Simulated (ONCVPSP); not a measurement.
Pseudopotential generation, with input and output: Ta

Tantalum (Ta, Z = 73), core [Xe] 4f14, reference valence 5d3 6s2, valence charge 5. Computed at this level: ONCV potential, PBE, scalar-relativistic, made with ONCVPSP 4.0.1.

The input:
```
# ATOM AND REFERENCE CONFIGURATION
# atsym  z   nc   nv     iexc    psfile
  Ta 73.00   12    2        4      upf
#
#   n    l    f
    1    0    2.00
    2    0    2.00
    2    1    6.00
    3    0    2.00
    3    1    6.00
    3    2   10.00
    4    0    2.00
    4    1    6.00
    4    2   10.00
    4    3   14.00
    5    0    2.00
    5    1    6.00
    5    2    3.00
    6    0    2.00
#
# PSEUDOPOTENTIAL AND OPTIMIZATION
# lmax
    2
#
#   l,   rc,      ep,       ncon, nbas, qcut
    0    2.40    0.00    3    7    2.40
    1    2.80    0.10    5    8    3.20
    2    2.90    0.00    4    8    6.60
#
# LOCAL POTENTIAL
# lloc, lpopt,  rc(5),   dvloc0
    4    4    2.10    0.00
#
# VANDERBILT-KLEINMAN-BYLANDER PROJECTORs
# l, nproj, debl
    0    2    0.70
    1    2    2.90
    2    2    3.40
#
# MODEL CORE CHARGE
# icmod, fcfact, rcfact
    2    0.70    0.65
#
# LOG DERIVATIVE ANALYSIS
# epsh1, epsh2, depsh
   -2.00    5.00    0.02
#
# OUTPUT GRID
# rlmax, drl
    6.00    0.01
#
# TEST CONFIGURATIONS
# ncnf
    4
# nvcnf
#   n    l    f
    2
    5    2    3.00
    6    0    1.00
#
    2
    5    2    3.00
    6    0    0.00
#
    2
    5    2    2.00
    6    0    0.00
#
    3
    5    2    3.00
    6    0    1.00
    6    1    1.00
#
```

Command:
```bash
oncvpsp.x < Ta.dat > Ta.out
```

Output (extracts):
```
ONCVPSP  (Optimized Norm-Conservinng Vanderbilt PSeudopotential)
scalar-relativistic version 4.0.1

#   n    l    f        energy (Ha)
    1    0    2.00    -2.4758805E+03
    2    0    2.00    -4.2537754E+02
    2    1    6.00    -3.7273829E+02
    3    0    2.00    -9.7446992E+01
    3    1    6.00    -8.1793170E+01
    3    2   10.00    -6.3540421E+01
    4    0    2.00    -1.9867990E+01
    4    1    6.00    -1.4734028E+01
    4    2   10.00    -8.1654646E+00
    4    3   14.00    -9.0786717E-01
    5    0    2.00    -2.6828014E+00
    5    1    6.00    -1.4478904E+00
    5    2    3.00    -1.3196212E-01
    6    0    2.00    -2.0000968E-01

Reference configufation results
  iterations    31
  all-electron total energy (Ha)   -1.56045591D+04

Begin loop to  construct optimized pseudo wave functions
and semi-local pseudopoentials for all angular momenta

   Wellstate for l =  0  n =  7
     eigenvalue =   0.5000
     asymptotic potential =   1.0000
     half-point radius =  5.3362

Calculating optimized projector #   1

 for l=   0

    Fraction of norm inside rc  0.225720
    Optimizing pswf for qcut=   2.40 a_B^-1,  ecut=   2.87 Ha
    Residual kinetic energy error=  1.08D-03 Ha

    Energy error per electron        Cutoff
         Ha          eV             Ha
         0.01000     0.27211        1.81
         0.00100     0.02721        2.93
         0.00010     0.00272       10.62
         0.00001     0.00027       21.35

Calculating optimized projector #   2

 for l=   0

    Fraction of norm inside rc  0.195620
    Optimizing pswf for qcut=   2.40 a_B^-1,  ecut=   2.87 Ha
    Residual kinetic energy error=  4.84D-03 Ha

    Energy error per electron        Cutoff
         Ha          eV             Ha
         0.01000     0.27211        2.57
         0.00100     0.02721       10.67
         0.00010     0.00272       33.05
         0.00001     0.00027       61.44

WARNING wellstate: moderately localized bound state found for n= 6 l=  1
WARNING scattering state with energy  0.05000000
WARNING will be used for the first projector

   Wellstate for l =  1  n =  6
     eigenvalue =   0.0500
     asymptotic potential =   0.5500
     half-point radius =  5.0473

   Wellstate for l =  1  n =  9
     eigenvalue =   2.9500
     asymptotic potential =   3.4500
     half-point radius =  5.2163

Calculating optimized projector #   1

 for l=   1

    Fraction of norm inside rc  0.257327
    Optimizing pswf for qcut=   3.20 a_B^-1,  ecut=   5.12 Ha
    Residual kinetic energy error=  4.16D-03 Ha

    Energy error per electron        Cutoff
         Ha          eV             Ha
         0.01000     0.27211        1.76
         0.00100     0.02721       18.51
         0.00010     0.00272       24.20
         0.00001     0.00027       27.12

Calculating optimized projector #   2

 for l=   1

    Fraction of norm inside rc  0.135394
    Optimizing pswf for qcut=   3.20 a_B^-1,  ecut=   5.12 Ha
    Residual kinetic energy error=  1.67D-01 Ha

    Energy error per electron        Cutoff
         Ha          eV             Ha
         0.01000     0.27211       28.75
         0.00100     0.02721       33.44
         0.00010     0.00272       37.72
         0.00001     0.00027       46.19

   Wellstate for l =  2  n =  9
     eigenvalue =   3.2680
     asymptotic potential =   3.7680
     half-point radius =  5.4240

Calculating optimized projector #   1

 for l=   2

    Fraction of norm inside rc  0.778006
    Optimizing pswf for qcut=   6.59 a_B^-1,  ecut=  21.74 Ha
    Residual kinetic energy error=  1.03D-09 Ha

    Energy error per electron        Cutoff
         Ha          eV             Ha
         0.01000     0.27211        8.72
         0.00100     0.02721       11.54
         0.00010     0.00272       13.89
         0.00001     0.00027       15.93

Calculating optimized projector #   2

 for l=   2

    Fraction of norm inside rc  0.145373
    Optimizing pswf for qcut=   6.59 a_B^-1,  ecut=  21.74 Ha
    Residual kinetic energy error=  4.04D-08 Ha

    Energy error per electron        Cutoff
         Ha          eV             Ha
         0.01000     0.27211       10.94
         0.00100     0.02721       13.57
         0.00010     0.00272       15.90
         0.00001     0.00027       17.97

Construct Vanderbilt / Kleinmman-Bylander projectors

B matrix Hermiticity error, ll=   0
   1   2    3.3299E-05

  Orthonormal projector coefficients  3.7431E+00  7.6811E-01

B matrix Hermiticity error, ll=   1
   1   2    1.2257E-04

  Orthonormal projector coefficients  8.9631E+00  1.3330E+00

B matrix Hermiticity error, ll=   2
   1   2   -1.5886E-04

  Orthonormal projector coefficients -1.3304E+00 -1.9885E-01

Model core correction analysis
  based on d2Exc/dn_idn_j

d2excae - all-electron derivatives

   -1.789113D-02   -1.421124D-02
   -1.420894D-02   -2.448621D-02

d2excps - pseudofunction derivatives with no core correction

   -3.516455D-02   -1.729578D-02
   -1.729371D-02   -2.554605D-02

rms 2nd derivative error    8.923627E-03

amplitude prefactor, scale prefactor
   20.5774    1.0734

d2excps - pseudofunction derivatives with core correction

   -1.971993D-02   -1.526967D-02
   -1.526771D-02   -2.504888D-02

rms 2nd derivative error    1.214739E-03

Pseudoatom total energy   -4.819118

Diagnostic tests using Vanderbilt-Kleinman-Bylander pseudopotentials
  1 or more projectors used as specified by nproj input data

   l    rcore       rmatch      e in        delta e   norm test  slope test

   0   2.4117705   2.4849971  -0.2000097   0.0000007   0.9999868   0.9999636
   0   2.4117705   2.4849971   0.4999903   0.0002062   1.0000082   1.0000082

   1   2.8008219   2.8858610   0.0500000   0.0000014   1.0000492   1.0000492
   1   2.8008219   2.8858610   2.9500000   0.0000408   1.0004737   1.0004737

   2   2.9031761   2.9913228  -0.1319621  -0.0000005   1.0000374   1.0000399
   2   2.9031761   2.9913228   3.2680379   0.0000173   1.0000591   1.0000591

 Testing for bound ghosts
   n   l    E NL Schr. Eq   E Basis Diag.   E Cutoff

   1   0       -0.200009       -0.194745     31.94

   2   1       -0.051224       -0.036230     38.23

   3   2       -0.131963       -0.131660     40.91

 Testing for highly-localized positive-energy ghosts
       l    <radius>/rc     E Basis Diag.   E Cutoff

       0        0.371017        1.006634     31.94  WARNING - GHOST(+)

       1        0.981817        3.421210     38.23  WARNING - GHOST(+)

Test configuration 0

   n   l     f        eae           eps        diff
   1   0  2.0000-2475.88045401
   2   0  2.0000 -425.37754144
   2   1  6.0000 -372.73829328
   3   0  2.0000  -97.44699169
   3   1  6.0000  -81.79317025
   3   2 10.0000  -63.54042099
   4   0  2.0000  -19.86799041
   4   1  6.0000  -14.73402809
   4   2 10.0000   -8.16546463
   4   3 14.0000   -0.90786717
   5   0  2.0000   -2.68280139
   5   1  6.0000   -1.44789044
   5   2  3.0000   -0.13196212   -0.13196259   -4.64D-07
   6   0  2.0000   -0.20000968   -0.20000897    7.13D-07

    Total energies and differences
      AE_ref= -1.56045591D+04  AE_tst= -1.56045591D+04  dif=  0.00D+00
      PS_ref= -4.81911844D+00  PS_tst= -4.81911844D+00  dif= -2.84D-14
      PSP excitation error=  2.84D-14

Test configuration 1

   n   l     f        eae           eps        diff
   1   0  2.0000-2476.14704793
   2   0  2.0000 -425.64233993
   2   1  6.0000 -373.00315223
   3   0  2.0000  -97.71189400
   3   1  6.0000  -82.05807631
   3   2 10.0000  -63.80521892
   4   0  2.0000  -20.13295369
   4   1  6.0000  -14.99895064
   4   2 10.0000   -8.43025950
   4   3 14.0000   -1.17255225
   5   0  2.0000   -2.94752401
   5   1  6.0000   -1.71333955
   5   2  3.0000   -0.38537274   -0.38459363    7.79D-04
   6   0  1.0000   -0.42703163   -0.42713308   -1.01D-04

    Total energies and differences
      AE_ref= -1.56045591D+04  AE_tst= -1.56042480D+04  dif=  3.11D-01
      PS_ref= -4.81911844D+00  PS_tst= -4.50775793D+00  dif=  3.11D-01
      PSP excitation error= -1.76D-04

Test configuration 2

   n   l     f        eae           eps        diff
   1   0  2.0000-2476.45735862
   2   0  2.0000 -425.95023915
   2   1  6.0000 -373.31114770
   3   0  2.0000  -98.01950689
   3   1  6.0000  -82.36569763
   3   2 10.0000  -64.11275572
   4   0  2.0000  -20.44065925
   4   1  6.0000  -15.30663254
   4   2 10.0000   -8.73780818
   4   3 14.0000   -1.47981005
   5   0  2.0000   -3.25430359
   5   1  6.0000   -2.01955083
   5   2  3.0000   -0.67295661   -0.67213883    8.18D-04

    Total energies and differences
      AE_ref= -1.56045591D+04  AE_tst= -1.56036977D+04  dif=  8.61D-01
      PS_ref= -4.81911844D+00  PS_tst= -3.95705712D+00  dif=  8.62D-01
      PSP excitation error= -6.51D-04

Test configuration 3

   n   l     f        eae           eps        diff
   1   0  2.0000-2476.92228184
   2   0  2.0000 -426.41691841
   2   1  6.0000 -373.77788362
   3   0  2.0000  -98.48297828
   3   1  6.0000  -82.82919025
   3   2 10.0000  -64.57679524
   4   0  2.0000  -20.90400410
   4   1  6.0000  -15.77021391
   4   2 10.0000   -9.20174220
   4   3 14.0000   -1.94273879
   5   0  2.0000   -3.71296860
   5   1  6.0000   -2.46752063
   5   2  2.0000   -1.07045410   -1.07918461   -8.73D-03

    Total energies and differences
      AE_ref= -1.56045591D+04  AE_tst= -1.56028303D+04  dif=  1.73D+00
      PS_ref= -4.81911844D+00  PS_tst= -3.08616021D+00  dif=  1.73D+00
      PSP excitation error= -4.13D-03

Test configuration 4

   n   l     f        eae           eps        diff
   1   0  2.0000-2475.93712619
   2   0  2.0000 -425.43335967
   2   1  6.0000 -372.79410032
   3   0  2.0000  -97.50297744
   3   1  6.0000  -81.84915221
   3   2 10.0000  -63.59634918
   4   0  2.0000  -19.92408330
   4   1  6.0000  -14.79009605
   4   2 10.0000   -8.22145984
   4   3 14.0000   -0.96381377
   5   0  2.0000   -2.73894106
   5   1  6.0000   -1.50404213
   5   2  3.0000   -0.17975600   -0.18004500   -2.89D-04
   6   0  1.0000   -0.23546180   -0.23559768   -1.36D-04
   6   1  1.0000   -0.07716982   -0.07727227   -1.02D-04

    Total energies and differences
      AE_ref= -1.56045591D+04  AE_tst= -1.56044056D+04  dif=  1.54D-01
      PS_ref= -4.81911844D+00  PS_tst= -4.66554547D+00  dif=  1.54D-01
      PSP excitation error= -6.78D-06
```

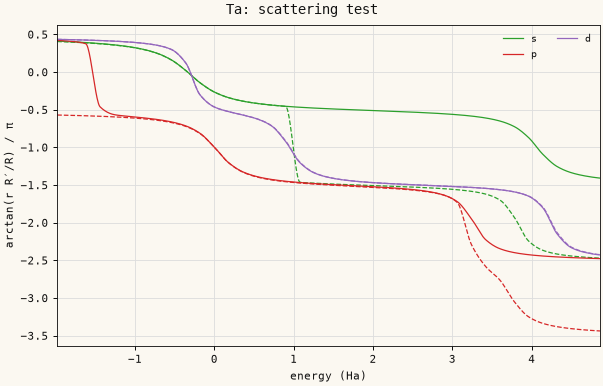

Figure 1. Unwrapped phase arctan(r R′/R) in units of π against energy, all-electron (solid) and pseudo (dashed); the pseudo phase is matched to the all-electron one at the reference energy. Here R(r) is the radial function. A near-vertical step is a level narrower than the spacing of the points behind the curves. Not drawn: f: not judged.

- Range over which the phases agree within 0.05 rad: s: up to about 1.0 Ha; p: between about -1.0 and 3.1 Ha; d: up to about 4.2 Ha.
- Ghost states: Going away from the reference energies, the phases part by more than π/2 in: s at about 1.0 Ha (above its reference energy, pseudo phase lower, at the flagged ghost); p at about 3.7 Ha (above its reference energy, pseudo phase lower, at the flagged ghost); p at about -1.5 Ha (below its reference energy, pseudo phase lower, at the 5p core level, which only the all-electron atom has). Such a step is either a state that only one of the two atoms has or an ordinary level shifted in energy. The separate test gives: no bound ghost flagged; GHOST(+) flagged for s at 27.4 eV, p at 93.1 eV.

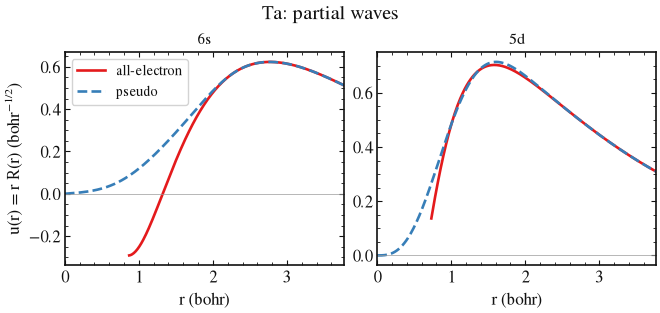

Figure 2. All-electron valence functions (solid) with their pseudo partners (dashed). The innermost oscillations of some all-electron curves aren't drawn. Reference configuration 5d3 6s2.

- Matching radii: 6s at 2.40 bohr; 5d at 2.90 bohr. The curves merge smoothly, so the plot gives these only roughly.
- Nodes of the pseudo-waves: 6s has no node; 5d has no node.

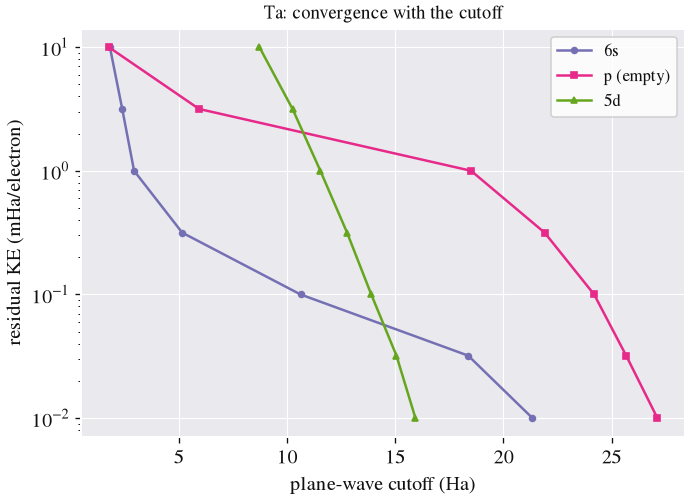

Figure 3. Residual kinetic energy of the pseudo-waves (the first of each channel, and further valence shells) beyond the plane-wave cutoff, as the generator prints it.

- Cutoffs for the occupied states: 12 Ha for 1 mHa and 14 Ha for 0.1 mHa per electron. The first is set by 5d.
- Cutoffs for 1 mHa per electron: p (empty): 19 Ha; 5d: 12 Ha; 6s: 2.9 Ha.
- Hardest wave at 1 mHa per electron: p (empty), with rc = 2.80 bohr and qcut = 3.2 1/bohr. The optimisation minimises, but can't always remove, the kinetic energy above qcut²/2 = 5.1 Ha, and a larger rc would as a rule soften the wave at some cost in transferability.

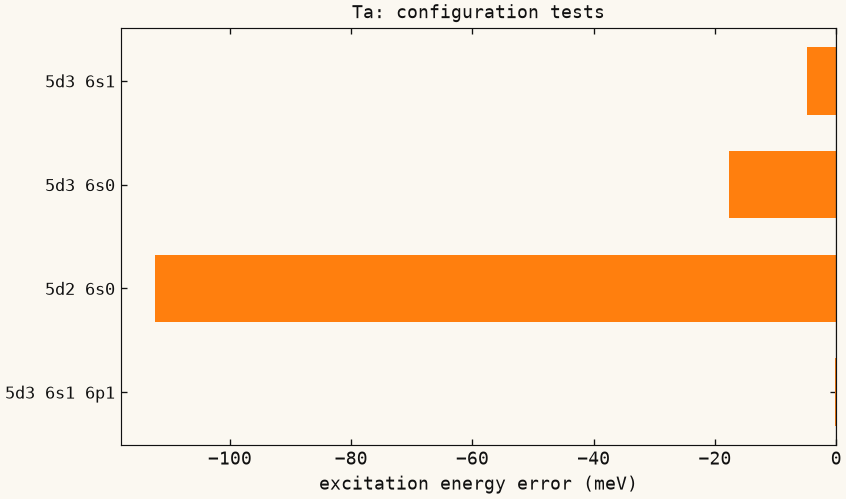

Figure 4. Errors, all-electron minus pseudo, of the energies of valence configurations relative to the unpolarised reference 5d3 6s2.

- Worst configuration: 5d2 6s0 (charge +3): the error is -112 meV on an all-electron energy of +47.04 eV relative to the reference, or 0.24 %.
- Errors in meV: 5d3 6s1: -4.8; 5d3 6s0: -18; 5d2 6s0: -112; 5d3 6s1 6p1: -0.2.

Summary:

- outcome: generated, with a spurious state above the valence levels
- cutoffs needed: 12 Ha and 14 Ha (the cutoffs at which the residual kinetic energy of the hardest occupied pseudo-wave falls to 1 and 0.1 mHa per electron); the channels without a valence shell are harder: p needs 19 Ha for 1 mHa
- ghost test: no bound ghost flagged; GHOST(+) flagged for s at 27.4 eV, p at 93.1 eV
- largest excitation error: -112 meV (all-electron minus pseudo) for 5d2 6s0, out of 4 test configurations
- rms error of d²Exc/dni dnj: 8.92 mHa without and 1.21 mHa with the model core
- clearest signs, in the scattering phases, of states that the all-electron atom lacks: s near 1.0 Ha, p near 3.4 Ha
- range over which the phases arctan(r R′/R) at the test radius agree within 0.05 rad (a looser test near the poles than one of phase shifts): s: up to about 1.0 Ha; p: between about -1.0 and 3.1 Ha; d: up to about 4.2 Ha; f: not judged, local potential alone
- hardware: 1 CPU thread, shared host
- wall time: 6.2 s

Remarks:

The scattering phases show an s state near 1.0 Ha, 1.2 Ha above the channel's reference energy, that the all-electron atom lacks; it spoils states at that energy. Warnings of the program, in the generation or the tests: wellstate: moderately localized bound state found for n= 6 l= 1.
